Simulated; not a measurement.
**C2H4OSi: density, localisation and related maps**

```yaml
atoms:
  - { symbol: Si, position_ang: [-0.6301, 1.4120, -0.7133] }
  - { symbol: C, position_ang: [-0.0491, -0.1175, 0.0678] }
  - { symbol: C, position_ang: [0.3820, -1.2513, 0.5158] }
  - { symbol: O, position_ang: [0.5285, -1.5519, -0.7585] }
  - { symbol: H, position_ang: [-1.8090, 1.1452, -1.5739] }
  - { symbol: H, position_ang: [-1.0028, 2.3047, 0.4131] }
  - { symbol: H, position_ang: [0.5916, -1.8420, 1.3991] }
  - { symbol: H, position_ang: [0.4482, 2.0269, -1.5262] }
```

Geometry: PBE0-D4/def2-TZVP.

Theory: RKS PBE0-D4/def2-TZVPP.

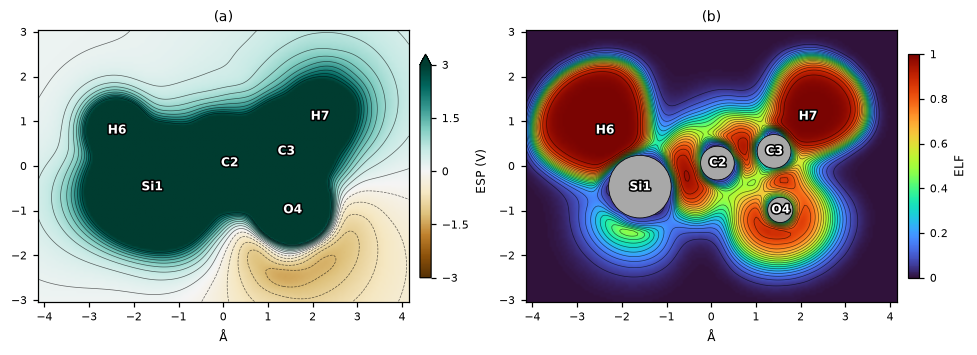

Figure 1. (a) electrostatic potential; (b) electron localisation function on the plane of atoms O4, C3 and H7. Grey discs cover the atomic cores in the ELF map.

What do the fields say about this system?

Answer. The section cuts through Si, C, O and H sites.
C–C (1.29 Å): the ELF peaks at about 0.90 between the atoms (a short, multiple covalent bond).
C–O (1.32 Å): the ELF peaks at about 0.85 between the atoms; a polar covalent bond.
C–Si (1.81 Å): the ELF peaks at about 0.95 between the atoms, as expected for a shared electron pair.
C–H (1.08 Å): the ELF climbs to about 1 towards the hydrogen, as it does in any bond to H: a covalent bond by its length.
Si–H (1.48 Å): the ELF climbs to about 1 towards the hydrogen.
The ELF also peaks beside O4, away from the bonds: lone-pair regions.
In this plane, outside the dense part of the molecule, the potential is most negative (−1.5 V) near O4.

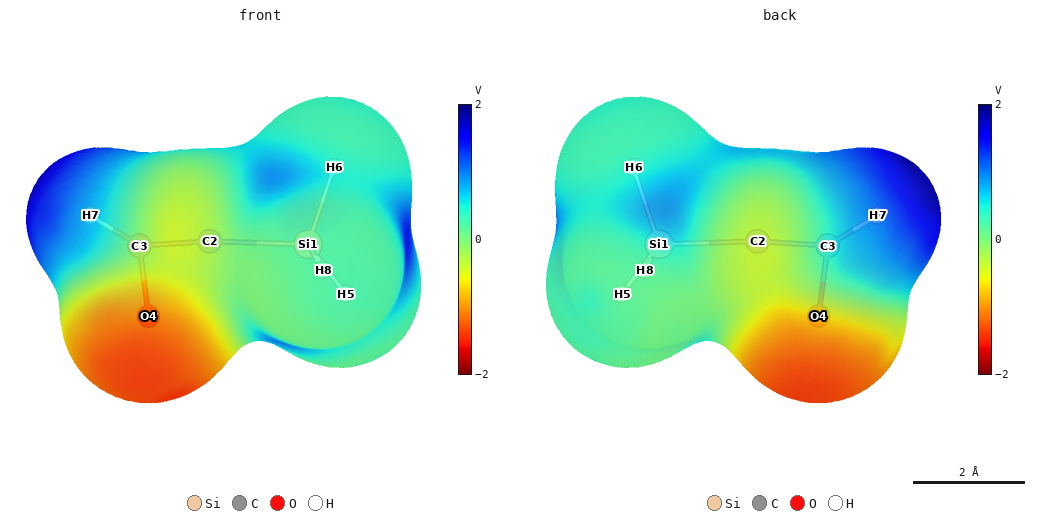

Figure 2. The electrostatic potential painted on the density surface at 0.002 e/bohr³, seen from the front and from behind; the colour scale runs from red (negative) to blue (positive).

Which sites attract a positive test charge, and which a negative one?

Answer. A positive charge is drawn to the negative regions and a negative charge to the positive ones. The most negative region (about −1.4 V) lies over O4, the most positive (about +1.8 V) over H7. O4 is a likely acceptor of a hydrogen bond.

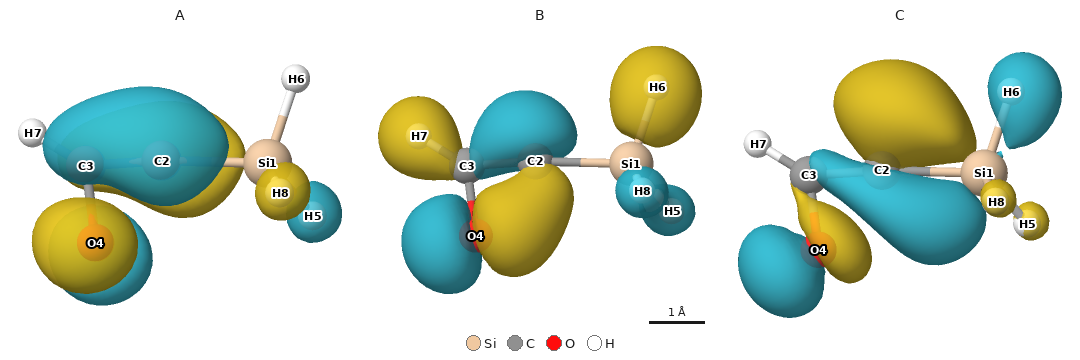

Figure 3. Three frontier orbitals at ±0.1 Å⁻³ᐟ² (yellow and cyan are the two phases), in no order.

Which picture is the HOMO−1, the HOMO and the LUMO?

Answer. B is the HOMO−1 (−9.04 eV). By Hirshfeld shares it lies mainly on O4 (about 45 %), C2 (about 20 %), C3 (about 10 %), Si1 (about 10 %) and H6 (about 10 %). A is the HOMO (−6.30 eV). It lies mainly on O4 (about 40 %), C2 (about 35 %) and C3 (about 15 %). C is the LUMO (−1.42 eV). By Hirshfeld shares it lies mainly on C2 (about 40 %), O4 (about 30 %), Si1 (about 15 %) and C3 (about 10 %).

What is the HOMO–LUMO gap?

Answer. 4.88 eV between the orbital energies.

Timing: the PBE0-D4/def2-TZVPP run behind this (8 atoms in its input) took 2.8 s (wall time) on 2 threads of Arm Neoverse V2. Command: `dft run in.yaml --threads 2 --pin off --events-out ev --progress --plain --max-ram 4352MiB`. The host was shared with other jobs. The program was a development build.
